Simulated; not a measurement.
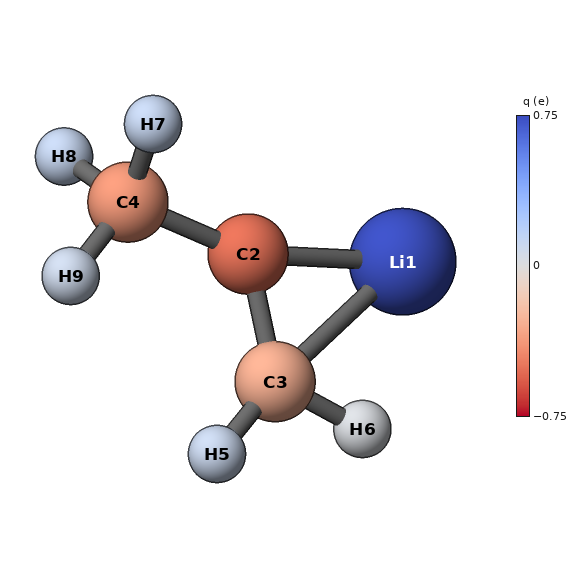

Atoms are coloured by their Mulliken charges. The computed structure is the end point of a PBE0-D4/def2-TZVP optimisation. No frequency run is at hand to confirm it as a minimum. Method: RKS PBE0-D4/def2-TZVP.

Question: Which atom carries the highest charge (most positive or least negative)?

Answer: Li1 (0.72 e).

Question: And the lowest?

Answer: C2 (−0.50 e).

List the Mulliken charges.

| atom | value (e) |
| --- | --- |
| Li1 | 0.72 |
| C2 | −0.50 |
| C3 | −0.28 |
| C4 | −0.37 |
| H5 | 0.10 |
| H6 | 0.02 |
| H7 | 0.11 |
| H8 | 0.11 |
| H9 | 0.08 |

Mulliken values depend strongly on the basis set and can even reverse the polarity of a bond.

Time and hardware: the PBE0-D4/def2-TZVP run behind this (9 atoms in its input) took 21 s (wall time) on 2 threads of Arm Neoverse V1. The host was shared, and the program was a development build.
